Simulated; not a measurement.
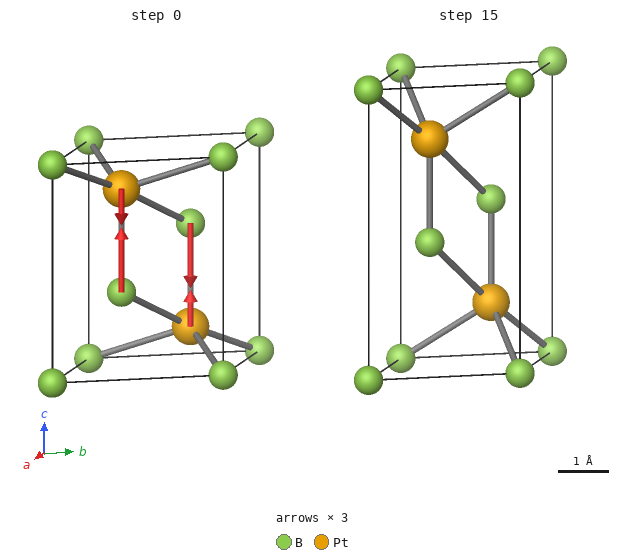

The structure of solid B3Pt2 (a generated structure, set up in P-3m1) (coarse preliminary run) before (left) and after (right) a relaxation, at one scale. The red arrows give the displacements (the part carried along by the change of the cell is left out), 3 times their true length.

The picture is a ball-and-stick view of the cell of the calculation, seen slightly off an axis.

Level of theory: DFT PBEsol, scalar-relativistic, plane waves, PAW. Set-up: plane-wave cutoff 420 eV; k-point mesh 6 × 6 × 4; occupations gaussian; smearing width 0.1 eV; no spin polarisation; cell and atoms relaxed; force threshold 0.05 eV/Å; at most 80 steps.

Q: What changed between the two?

A: After 13 accepted moves (15 points after the start) the energy has fallen by 440 meV per atom. The largest force component goes from 4.5 to 0.045 eV/Å. Pressure: 33.03 GPa at the start and 0.00 GPa at the end. At 2 points the geometry stayed and the basis and grid were re-selected for the new cell (energy shift of 32.2 meV per atom at most each time). The largest moves relative to the cell, 0.44 Å, are those of B atoms. Largest moves by element: B 0.44 Å, Pt 0.25 Å. Cell: a = b 3.617 → 3.209 Å (−11.3 %), c 4.431 → 5.896 Å (+33.1 %). Volume +4.7 %. Among the contacts that change: B–Pt 2.335 → 3.799 Å, Pt–Pt 2.524 → 3.022 Å, B–B 2.398 → 1.975 Å, B–Pt 2.281 → 2.330 Å. Bonds break: B–Pt (2.34 → 3.80 Å). Bond angles that change, for instance: Pt–B–Pt 104.9° → 87.1°, Pt–B–Pt 110.2° → 93.4°, Pt–B–Pt 69.8° → 86.6°. The space group stays P-3m1 (No. 164).

The PBEsol cell relaxation behind this (5 atoms in its input) took 29 s of wall time on one thread (processor not recorded). The program was a development build.
